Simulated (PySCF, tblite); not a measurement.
# C₃H₇GeN₃: infrared bands, NMR shifts, spin-spin couplings, electronic excitations and core binding energies in gas and solvents

Aim: compute the infrared bands, NMR shifts, spin-spin couplings, electronic excitations and core binding energies of C₃H₇GeN₃ (`Cc1c[n]([GeH3])nn1`), and see what a dielectric continuum does where one was used.

The runs use tblite 0.8.0 and PySCF 2.14.0, with density-fitted response routines of our own; the level of theory stands in each step. All values are computed, except where a source is named. Atoms count from 0, in the outputs and in this text.

## Step 1: The starting structure

14 atoms, charge 0, multiplicity 1; geometry from: force field or distance geometry start.

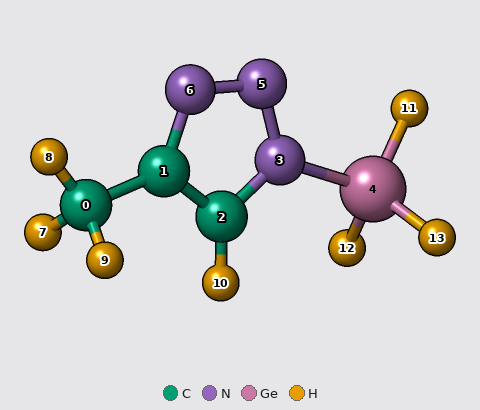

The starting geometry (carbon teal, nitrogen purple, germanium pink, hydrogen amber), atoms numbered; sticks join atoms by distance.

## Step 2: Optimising the geometry with GFN2-xTB

The job: settings as JSON, then the geometry in Å.

```
{"job": {"kind": "relax", "xc": "GFN2-xTB", "basis": "xTB"}, "charge": 0, "multiplicity": 1}
C      2.637200     0.239800     0.629000
C      1.249300    -0.270200     0.315100
C      0.055900     0.413000     0.483300
N     -0.907700    -0.437600     0.074200
Ge    -2.722900    -0.007500     0.101800
N     -0.365300    -1.602500    -0.301600
N      0.962600    -1.512900    -0.161400
H      2.836600     1.152300    -0.009100
H      3.427400    -0.469300     0.382700
H      2.633700     0.626400     1.672300
H     -0.098700     1.420900     0.837900
H     -3.495300    -0.966300    -0.845900
H     -2.968100     1.424500    -0.454300
H     -3.245500    -0.011000     1.533900
```

Started as:

```sh
$ OMP_NUM_THREADS=1 python probes_run.py task.json out
```

One launch serves the whole session: the jobs run in the order shown.

Output:

```text
step      E/eV     max force
  0    -562.04461    2.510
  1    -562.20798    0.682
  2    -562.25299    0.519
  3    -562.28680    0.347
  4    -562.30024    0.383
  5    -562.32070    0.350
  6    -562.33406    0.322
  7    -562.34667    0.292
  8    -562.35524    0.304
  9    -562.36502    0.351
 10    -562.37456    0.329
 11    -562.38110    0.211
 12    -562.38401    0.153
 13    -562.38566    0.129
 14    -562.38768    0.142
 15    -562.39052    0.206
 16    -562.39370    0.185
 17    -562.39669    0.159
 18    -562.39983    0.136
 19    -562.40382    0.164
 20    -562.40876    0.215
 21    -562.41369    0.170
 22    -562.41753    0.138
 23    -562.42019    0.106
 24    -562.42211    0.127
 25    -562.42374    0.095
 26    -562.42539    0.112
 27    -562.42733    0.120
 28    -562.42928    0.128
 29    -562.43073    0.108
 30    -562.43166    0.081
 31    -562.43243    0.067
 32    -562.43327    0.084
 33    -562.43409    0.092
 34    -562.43456    0.052
 35    -562.43474    0.028
 36    -562.43484    0.028
 37    -562.43495    0.042
 38    -562.43507    0.038
 39    -562.43517    0.022
 40    -562.43523    0.019
 41    -562.43527    0.020
 42    -562.43532    0.022
 43    -562.43535    0.014
 44    -562.43537    0.011
 45    -562.43538    0.009
```

The steps of the relaxation: (not every step is listed)

```tsv
step	energy from step 0 (eV)	largest force (eV/Å)
0	0.0000	2.5096
1	-0.1634	0.6822
2	-0.2084	0.5190
3	-0.2422	0.3466
4	-0.2556	0.3831
5	-0.2761	0.3503
6	-0.2894	0.3222
7	-0.3021	0.2925
8	-0.3106	0.3038
11	-0.3365	0.2113
14	-0.3431	0.1424
17	-0.3521	0.1594
20	-0.3641	0.2148
23	-0.3756	0.1057
26	-0.3808	0.1119
29	-0.3861	0.1081
32	-0.3887	0.0842
35	-0.3901	0.0282
38	-0.3905	0.0378
40	-0.3906	0.0189
41	-0.3907	0.0197
42	-0.3907	0.0220
43	-0.3907	0.0142
44	-0.3908	0.0106
45	-0.3908	0.0092
```

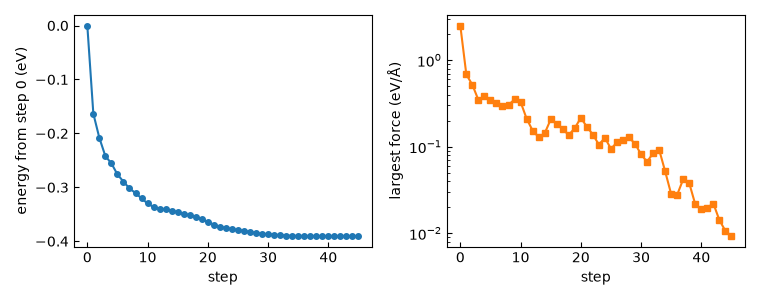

Energy and largest force along the relaxation.

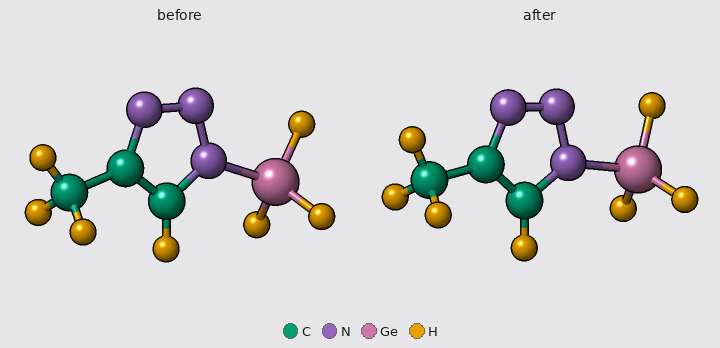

The geometry before (left) and after (right).

Close pairs (by a distance rule), those that changed most:

```tsv
bond	before (Å)	after (Å)	change (Å)
Ge4–H11	1.554	1.479	-0.074
N5–N6	1.338	1.275	-0.063
Ge4–H12	1.556	1.496	-0.060
C0–H7	1.131	1.089	-0.042
Ge4–H13	1.524	1.496	-0.029
C0–C1	1.512	1.485	-0.027
N3–Ge4	1.866	1.840	-0.026
C0–H9	1.113	1.089	-0.024
```

The final coordinates are the input of the step that follows.

## Step 3: Vibrational analysis with GFN2-xTB

The job: settings as JSON, then the geometry in Å.

```
{"job": {"kind": "ir", "xc": "GFN2-xTB", "basis": "xTB"}, "charge": 0, "multiplicity": 1}
C      2.645436     0.183629     0.591216
C      1.218906    -0.148407     0.346440
C      0.080753     0.608096     0.534638
N     -0.942919    -0.181720     0.139667
Ge    -2.777359    -0.064052     0.061397
N     -0.443851    -1.358877    -0.266368
N      0.825631    -1.342531    -0.145881
H      2.954748     1.019288    -0.035162
H      3.256266    -0.682812     0.355463
H      2.799961     0.461063     1.632766
H     -0.075688     1.603804     0.899289
H     -3.144163    -1.208705    -0.801151
H     -3.101958     1.277466    -0.514756
H     -3.296440    -0.166714     1.460300
```

Output:

```text
mode    cm-1     km/mol
  1      -4.7      0.04
  2      27.2      0.81
  3      93.5      0.26
  4     127.0      3.67
  5     281.9      1.36
  6     296.6     21.67
  7     338.5     10.80
  8     551.5     84.02
  9     571.3     78.29
 10     631.9     13.94
 11     694.4      3.88
 12     706.6     42.31
 13     733.2    253.71
 14     768.7      1.11
 15     794.6    124.57
 16     825.9    150.61
 17     980.2     21.28
 18     991.5      3.64
 19    1039.2      7.79
 20    1052.6     52.94
 21    1058.3      4.52
 22    1167.3     81.20
 23    1269.1     55.47
 24    1374.4     32.12
 25    1386.0     44.66
 26    1402.8     32.42
 27    1471.0      6.94
 28    1475.1      1.33
 29    1542.9     13.73
 30    2002.6    118.76
 31    2064.1    424.09
 32    2173.6    267.38
 33    3008.2     26.68
 34    3019.2     26.03
 35    3063.2      9.14
 36    3154.1     19.43
```

The strongest bands and the atoms that carry them (share of the mass-weighted mode):

```tsv
cm⁻¹	km/mol	atoms
552	84.0	H13 41 %, H12 36 %
733	253.7	H11 39 %, H12 32 %, H13 22 %
795	124.6	H11 54 %, H12 24 %, H13 19 %
826	150.6	H13 52 %, H12 42 %
1167	81.2	N3 37 %, N5 26 %, H10 25 %
2003	118.8	H13 47 %, H12 46 %
2064	424.1	H13 49 %, H12 49 %
2174	267.4	H11 93 %
```

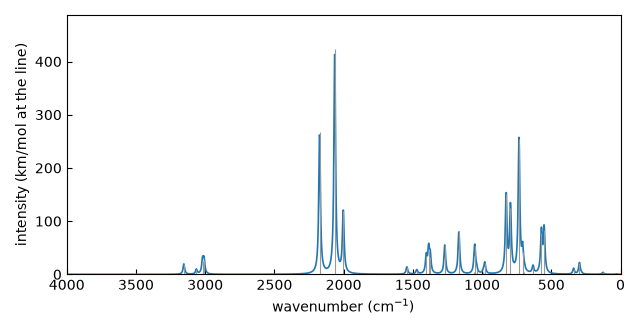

The infrared spectrum from these modes, unscaled. Lines are broadened to a width of 14 cm⁻¹ (Lorentzian).

## Step 4: Geometry optimisation at PBE0-D3(BJ)/def2-SVP

The job: settings as JSON, then the geometry in Å.

```
{"job": {"xc": "PBE0", "basis": "def2-SVP", "d3": "d3bj", "grid": 1, "shake": 0.01, "kind": "geom"}, "charge": 0, "multiplicity": 1}
C      2.665850     0.158070     0.595400
C      1.213230    -0.152930     0.344280
C      0.060550     0.605780     0.525990
N     -0.909690    -0.179460     0.136140
Ge    -2.780170    -0.070730     0.050850
N     -0.447760    -1.354060    -0.268750
N      0.835210    -1.344530    -0.145640
H      2.970210     1.024740    -0.040210
H      3.254440    -0.677410     0.374810
H      2.797260     0.458630     1.642790
H     -0.084550     1.600890     0.908110
H     -3.138360    -1.207790    -0.794450
H     -3.130240     1.287680    -0.524350
H     -3.313130    -0.163950     1.467310
```

Output:

```text
step   0  E = -2358.70428850  max force = 0.045014
step   1  E = -2358.71187978  max force = 0.011645
step   2  E = -2358.71245217  max force = 0.004634
step   3  E = -2358.71251162  max force = 0.002022
step   4  E = -2358.71251759  max force = 0.002402
step   5  E = -2358.71253618  max force = 0.000362
step   6  E = -2358.71254365  max force = 0.000362
optimisation converged
```

Wall time 1.8 min (1 thread of Arm Neoverse V1, shared host); peak memory 0.58 GiB.

Step by step:

```tsv
step	energy from step 0 (eV)	largest force component (eV/Å)
0	0.0000	2.3147
1	-0.2066	0.5988
2	-0.2221	0.2383
3	-0.2238	0.1040
4	-0.2239	0.1235
5	-0.2244	0.0186
6	-0.2246	0.0186
```

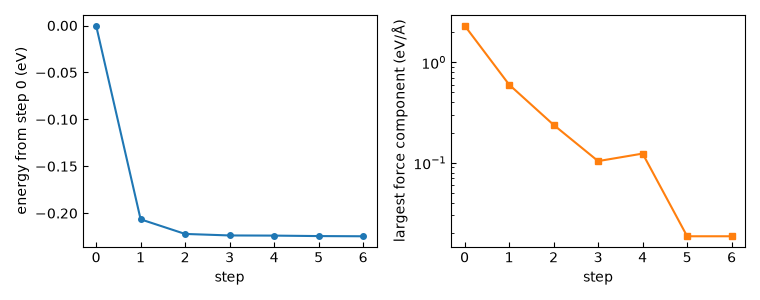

Energy and largest force along the relaxation.

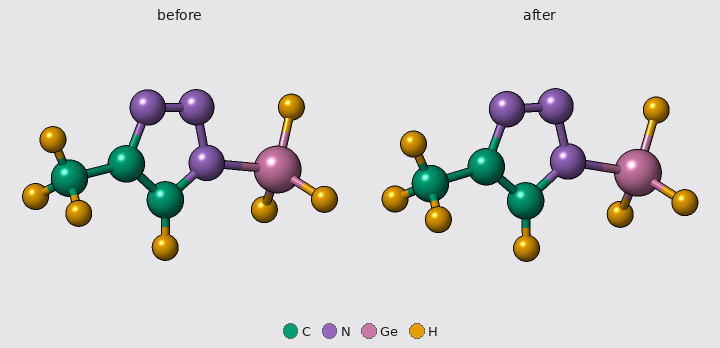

Before and after, at one scale.

Close pairs (by a distance rule), those that changed most:

```tsv
bond	before (Å)	after (Å)	change (Å)
Ge4–H11	1.461	1.525	+0.064
C0–H8	1.046	1.098	+0.053
C2–N3	1.308	1.358	+0.051
C1–N6	1.343	1.361	+0.019
Ge4–H12	1.516	1.534	+0.018
C0–C1	1.507	1.489	-0.018
Ge4–H13	1.516	1.534	+0.018
C0–H7	1.117	1.101	-0.016
```

The next job starts from the end point, and lists it.

```tsv
at the end point	value
point group (found at 0.08 Å tolerance)	C1
rotational constants (GHz, main isotopes)	7.038, 0.845, 0.766
dipole moment (D)	4.35
```

## Step 5: NMR shieldings: PBE0/pcSseg-1

The job: settings as JSON, then the geometry in Å.

```
{"job": {"kind": "nmr", "xc": "PBE0", "basis": "pcSseg-1"}, "charge": 0, "multiplicity": 1}
C      3.220633    -0.011297     0.958739
C      1.801891    -0.375056     0.691906
C      0.638893     0.352123     0.843542
N     -0.349038    -0.484672     0.432835
Ge    -2.216923    -0.271475     0.376638
N      0.175059    -1.660191     0.055036
N      1.451989    -1.598134     0.206816
H      3.567045     0.798362     0.297801
H      3.852130    -0.891839     0.779486
H      3.371390     0.318231     1.997815
H      0.448166     1.363541     1.194085
H     -2.720505    -1.392968    -0.526345
H     -2.466417     1.129576    -0.196694
H     -2.739941    -0.375902     1.814882
```

With the program's defaults for keys left out, this is: GIAO PBE0/pcSseg-1 NMR shielding, non-relativistic, gas phase.

Output:

```text
coarse grid: 55624 points
cycle   1  E = -2358.8418333148  dE =  4.204e-01  |g| = 9.165e-01  |ddm| = 3.702e+00
cycle   2  E = -2358.7863308104  dE =  5.550e-02  |g| = 1.006e+00  |ddm| = 1.229e+00
cycle   3  E = -2358.8974409462  dE = -1.111e-01  |g| = 2.904e-01  |ddm| = 9.090e-01
cycle   4  E = -2358.9146815134  dE = -1.724e-02  |g| = 8.774e-02  |ddm| = 2.777e-01
cycle   5  E = -2358.9159858799  dE = -1.304e-03  |g| = 8.017e-03  |ddm| = 6.944e-02
cycle   6  E = -2358.9159933196  dE = -7.440e-06  |g| = 4.801e-03  |ddm| = 8.696e-03
cycle   7  E = -2358.9159976841  dE = -4.365e-06  |g| = 1.296e-03  |ddm| = 3.982e-03
final grid: 117248 points
cycle   8  E = -2358.9160241814  dE =  8.995e-07  |g| = 2.454e-03  |ddm| = 2.952e-03
cycle   9  E = -2358.9160203138  dE =  3.868e-06  |g| = 4.883e-03  |ddm| = 5.397e-03
cycle  10  E = -2358.9160254511  dE = -5.137e-06  |g| = 1.785e-04  |ddm| = 3.711e-03
cycle  11  E = -2358.9160254583  dE = -7.233e-09  |g| = 2.714e-05  |ddm| = 1.644e-04
cycle  12  E = -2358.9160254584  dE = -1.455e-10  |g| = 5.693e-06  |ddm| = 2.152e-05
converged SCF energy = -2358.9160254584

GIAO shielding tensors (ppm)
atom      isotropic    diamagn.    paramagn.     s11        s22        s33       span
  0 C      172.036     244.709     -72.674    161.307    165.340    189.461     28.154
  1 C       37.596     260.902    -223.306    -36.565     30.674    118.680    155.244
  2 C       54.732     253.156    -198.425    -29.874     53.492    140.577    170.451
  3 N        5.705     333.252    -327.547   -145.815     40.063    122.867    268.681
  4 Ge    1480.542    2756.002   -1275.460   1393.116   1441.529   1606.980    213.864
  5 N     -148.406     319.616    -468.022   -395.791   -154.266    104.840    500.630
  6 N     -138.855     330.071    -468.926   -365.312   -200.475    149.221    514.532
  7 H       28.929      27.664       1.265     24.445     27.058     35.285     10.840
  8 H       28.443      26.289       2.154     23.612     27.388     34.329     10.717
  9 H       28.956      26.561       2.395     24.271     27.428     35.169     10.898
 10 H       23.880      33.325      -9.444     21.155     22.276     28.209      7.054
 11 H       25.699      27.840      -2.141     18.851     21.869     36.376     17.525
 12 H       26.002      28.594      -2.592     19.292     22.261     36.454     17.162
 13 H       26.023      27.767      -1.744     19.896     21.532     36.642     16.746
```

It took 35 s on 1 thread of Arm Neoverse V1, shared host; peak memory 0.78 GiB.

The references, computed at this level on geometries of the same kind, shield at (ppm): ¹H TMS 31.27, ¹³C TMS 184.4, ¹⁵N NH3 265.7, ⁷³Ge GeMe4 1330. Their shielding less the atom's gives the shift. The references are single molecules in the gas phase, so shifts against H2O, NH3, PH3, H3PO4 or CFCl3 are not on the usual liquid scales and can be off by tens of ppm. Atoms listed in one row are averaged.

```tsv
atoms	environment	σ (ppm)	δ (ppm)
C1	substituted aromatic carbon next to a ring nitrogen	37.6	146.8
C2	aromatic CH next to a ring nitrogen	54.7	129.7
C0	methyl carbon on an aromatic ring	172.0	12.4
H10	hydrogen on an aromatic CH next to a ring nitrogen	23.88	7.39
H11, H12, H13	hydrogen on a germanium bonded to N	25.91	5.36
H7, H8, H9	hydrogen on a methyl carbon on an aromatic ring	28.78	2.49
N5	pyridine-type nitrogen of an azole	-148.4	414.1
N6	pyridine-type nitrogen of an azole	-138.9	404.5
N3	pyrrole-type ring nitrogen	5.7	260.0
Ge4	germanium bonded to N, 3 H	1481	-150
```

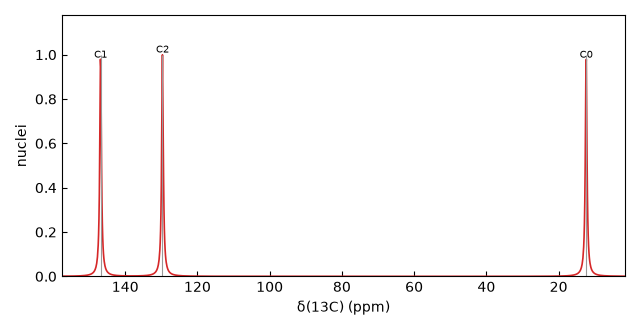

¹³C lines at the computed shifts, without couplings. Lines are broadened to a width of 0.54 ppm (Lorentzian).

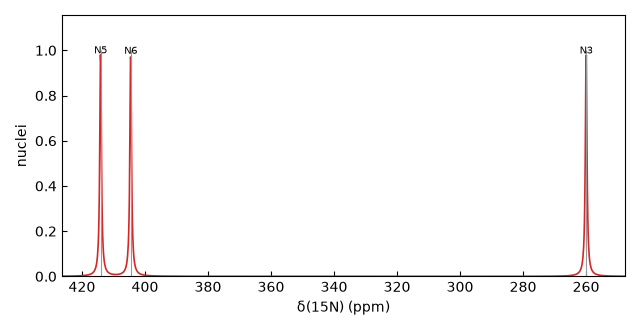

¹⁵N lines at the computed shifts, without couplings. Lines are broadened to a width of 0.62 ppm (Lorentzian).

The run also stored atomic charges by several schemes (e):

```tsv
atoms	Mulliken	IAO	Hirshfeld	ESP fit
C0	-0.17	-0.43	-0.12	-0.60
C1	-0.08	0.05	0.01	0.67
C2	0.14	-0.14	-0.04	-0.64
N3	-0.63	-0.20	-0.07	0.32
Ge4	0.49	0.62	0.39	0.32
N5	-0.03	-0.12	-0.09	-0.27
N6	-0.27	-0.20	-0.15	-0.39
```

Mulliken charges:

C0 -0.17; C1 -0.08; C2 0.14; N3 -0.63; Ge4 0.49; N5 -0.03; N6 -0.27; H7 0.13; H8 0.14; H9 0.13; H10 0.10; H11 0.03; H12 0.00; H13 0.01

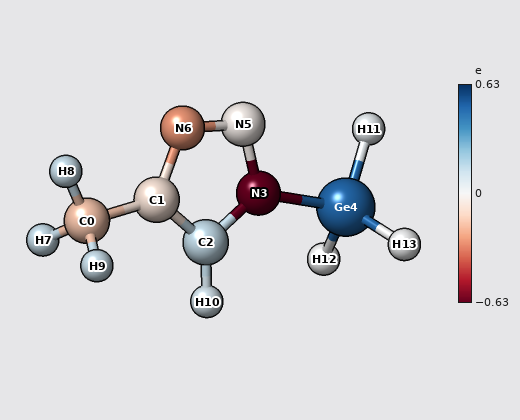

Mulliken charges, as colours on the atoms.

Mayer bond orders: C0–C1 1.06, C1–C2 1.43, C2–N3 1.14, N3–Ge4 0.62, N3–N5 1.15, N5–N6 1.48, N6–C1 1.34.

Ring of atoms C1, C2, N3, N5, N6: NICS(0) -12.9, NICS(1) -13.5, NICS(1)zz -33.6 ppm (means of both faces).

[end of part 1 of 3]
